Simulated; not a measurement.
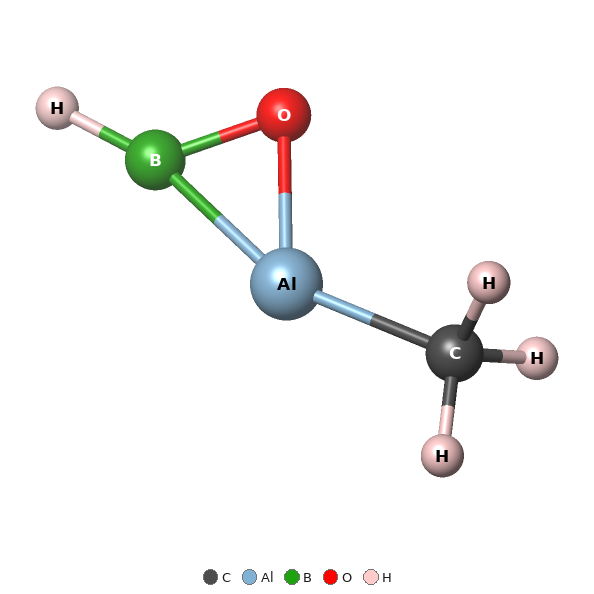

Starting geometry of the run.

The calculation was set up as follows.

```yaml
crystal:
  periodic: [false, false, false]
  atoms:
    - {symbol: C, position_ang: [-0.851549, 1.280052, -0.430709]}
    - {symbol: Al, position_ang: [-0.025327, -0.472062, -0.276855]}
    - {symbol: B, position_ang: [1.119021, -1.965061, 0.388352]}
    - {symbol: O, position_ang: [1.186756, -0.803407, 1.033534]}
    - {symbol: H, position_ang: [-1.558424, 1.348049, -1.259097]}
    - {symbol: H, position_ang: [-1.381543, 1.520569, 0.496055]}
    - {symbol: H, position_ang: [-0.078287, 2.041239, -0.573149]}
    - {symbol: H, position_ang: [1.681352, -3.006477, 0.565970]}
basis:
  gaussian: {orbitals: "6-31G*"}
hamiltonian: {xc: {name: PBE}, dispersion: d4}
md: {timestep: 1 fs, n_steps: 50, ensemble: nvt_langevin, temperature: 1000, initial_velocities: maxwell_boltzmann, friction: 0.01, seed: 621}
```

Command:

```sh
dft run in.yaml --threads 2 --pin off --events-out ev --progress --plain --max-ram 4352MiB
```

Output (its end):

```
mean field -10413.60145462 eV, -382.6927948649 hartree, gradient 2.4e-5 eV, S^2 0.000000; 1 other end points of the search recorded, 0 dependent functions left out
the calculation of the forces begins
reference -10413.60149171 eV, -382.6927962278 hartree; 18, 18 occupied and 54, 54 virtual orbitals, 823 factors
md step    50: t =    50.00 fs  T =   503.0 K  F+E_penalty+E_count = -10413.72203335 eV  E_kin = 0.520166 eV  (28 SCF iters, 3 dispersion substeps)
Total energy: -10413.72207043 eV, -382.6972274141 hartree
Atom 0 at    -0.612968     1.293636    -0.726620 Å, force     0.177298     0.214988    -0.146363 eV/Å
Atom 1 at    -0.164535    -0.490229    -0.221613 Å, force     0.663594    -1.760926     0.317452 eV/Å
Atom 2 at     1.310379    -1.792830     0.618288 Å, force    -0.075004    -1.729824    -1.446441 eV/Å
Atom 3 at     1.085597    -0.767586     1.364015 Å, force    -0.140211     1.196221     0.541510 eV/Å
Atom 4 at    -1.241481     1.343680    -1.652294 Å, force     0.628172     0.146610     0.483373 eV/Å
Atom 5 at    -0.975132     1.943245     0.059892 Å, force    -0.439102     0.470273     0.337775 eV/Å
Atom 6 at     0.461940     1.574397    -0.864490 Å, force    -0.353218     0.352489    -0.580952 eV/Å
Atom 7 at     1.974288    -2.866690     0.478609 Å, force    -0.461529     1.110169     0.493646 eV/Å
Dipole moment:    -0.201409     0.253012    -0.135672 e Å
```

The calculation finished and met its thresholds.

The calculation behind this (8 atoms in its input) needed 53 s of wall time on 2 threads of Arm Neoverse V1. The host was shared, so the time is rough. The program was a development build.
